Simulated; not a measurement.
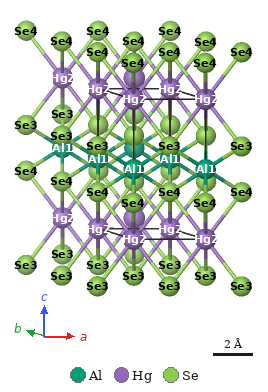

Crystalline AlHgSe2 (a generated structure, set up in P-3m1), before the relaxation. The picture is a ball-and-stick view of the cell of the calculation, repeated 1 × 2 × 1 with one cell outlined, seen from a free direction.

Computed with DFT PBE, scalar-relativistic, plane waves, PAW.

Input file:
```yaml
crystal:
  lattice:
    - [3.7776801446, 0.0, 0.0]
    - [-1.8888400723, 3.2715669726, 0.0]
    - [0.0, 0.0, 7.4550873495]
  atoms:
    - { symbol: Al, position: [0.0, 0.0, 0.5] }
    - { symbol: Hg, position: [0.0, 0.0, 0.0] }
    - { symbol: Se, position: [0.3333333333, 0.6666666667, 0.6889950781] }
    - { symbol: Se, position: [0.6666666667, 0.3333333333, 0.3110049219] }
basis:
  ecutwfc: 420
kpoints:
  mp_grid: { grid: [16, 16, 6] }
hamiltonian:
  xc: pbe
scf:
  occupations: { method: fermi_dirac, width: 0.15 }
output:
  forces: true
  stress: true
  eigenvalues: true
relax:
  adjacent_minimum: "off"
  f_tol: 0.001
  max_steps: 60
  cell: { stress_tol: 0.01 }
```

Run as
```bash
dft run input.yaml --threads 1 --pin off --max-ram 2048MiB --backend cpu --events-out ev --progress --plain --runs-dir out
```

Q: Predict the outcome.

A: After 4 accepted moves (5 points after the start) the energy has fallen by 0.3 meV per atom. The largest force component goes from 0.031 to 0.00011 eV/Å. Pressure: 0.11 GPa at the start and 0.00 GPa at the end. The SCF was repeated once at an unchanged geometry on a basis and grid sized afresh for the cell, which shifted the energy by less than 0.05 meV per atom at most. The largest moves relative to the cell, 0.015 Å, are those of Se3 and Se4. Se4 goes along +c. Al and Hg stay in place. Cell: a = b 3.778 → 3.773 Å (−0.1 %), c 7.455 → 7.522 Å (+0.9 %). Volume +0.6 %. Among the contacts that change: Hg2–Se3 3.183 → 3.207 Å. The space group stays P-3m1 (No. 164).

History of the run:

| step | E − E(0), meV/atom | largest force component, eV/Å | pressure, GPa | volume, Å³/atom | note |
| --- | --- | --- | --- | --- | --- |
| 0 | 0.00 | 0.0314 | 0.11 | 23.034 |  |
| 1 | -0.19 | 0.0132 | 0.05 | 23.107 |  |
| 2 | -0.27 | 0.0157 | -0.01 | 23.172 |  |
| 3 | -0.27 | 0.0142 | 0.04 | 23.181 |  |
| 4 | -0.28 | 0.0002 | 0.00 | 23.181 |  |
| 5 | -0.30 | 0.0001 | 0.00 | 23.181 | same geometry, new basis |

Final geometry:

```xyz
4
Lattice="3.7728 0.0000 0.0000 -1.8864 3.2674 0.0000 0.0000 0.0000 7.5218" Properties=species:S:1:pos:R:3 pbc="T T T"
Al    0.0000    0.0000    3.7609
Hg    0.0000    0.0000    0.0000
Se    0.0000    2.1782    5.1677
Se    1.8864    1.0891    2.3541
```

The end point in the same view:

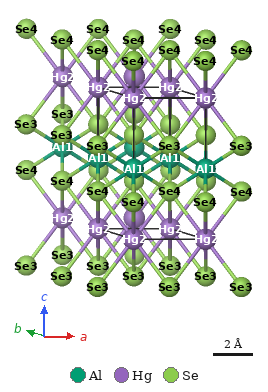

The PBE cell relaxation behind this (4 atoms in its input) took 2.7 min (wall time) on one thread of Arm Neoverse V1, with a peak memory of 0.64 GiB. The host was shared with other jobs. The program was a development build.
